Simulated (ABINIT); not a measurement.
Consider Sc2C.

The calculation's input:

```
pp_dirpath "./"
pseudos "Sc.GGA_PBE-JTH.xml, C.GGA_PBE-JTH.xml"

acell 6.1410911374 6.1410911263 13.2809868513
rprim
     1.0000000000     0.0000000000     0.0000000000
    -0.4999999978     0.8660254050     0.0000000000
     0.0000000000     0.0000000000     1.0000000000
ntypat 2
znucl 21 6
natom 3
typat 1 1 2
xcart
     0.0000000000     0.0000000000     9.3276777288
     0.0000000000     0.0000000000     3.9533091225
     0.0000000000     0.0000000000     0.0000000000
chkprim 0
chksymtnons 0
tolsym 1.0e-6

ecut 20.0
pawecutdg 40.0

kptopt 1
ngkpt 9 9 4
nshiftk 1
shiftk 0.0 0.0 0.0

ixc 11

nband 17
occopt 3
tsmear 0.00183747

nstep 100
tolvrs 1.0e-9

iomode 3
prtwf 0
prteig 0
prtebands 0
enunit 1
prtden 1
prtvha 1
prtvclmb 1
prtpot 1
```

Run with:

```sh
abinit run.abi > log 2>&1
```

Below, planes, directions and counts refer to the conventional cell (a = 3.25 Å, b = 3.25 Å, c = 7.03 Å, α = 90.00°, β = 90.00°, γ = 120.00°).

Space group P6/mmm; a generated structure, not necessarily the stable one.

All numbers below come from ABINIT, Kohn-Sham DFT of a periodic cell, PBE, JTH PAW PBE v2.0.

> What can the converged valence pseudo-density tell about the bonding?

Sc–C (2.09 Å): the density is about 0.67 e/Å³ at the midpoint.

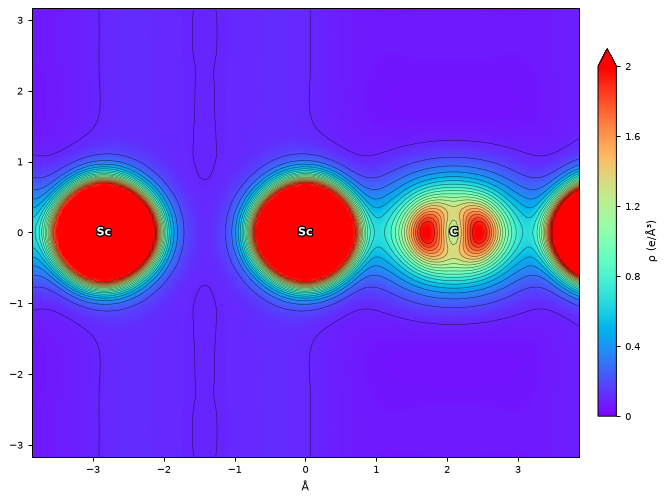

Computed valence pseudo-density on the (110) plane of the conventional cell. 

In a PAW calculation such maps are meaningful between the atoms, not at the nuclei.

Run time: the ABINIT run behind this (3 atoms in its input) took 59 s of wall time on one thread of Arm Neoverse V1. The host was shared with other jobs.
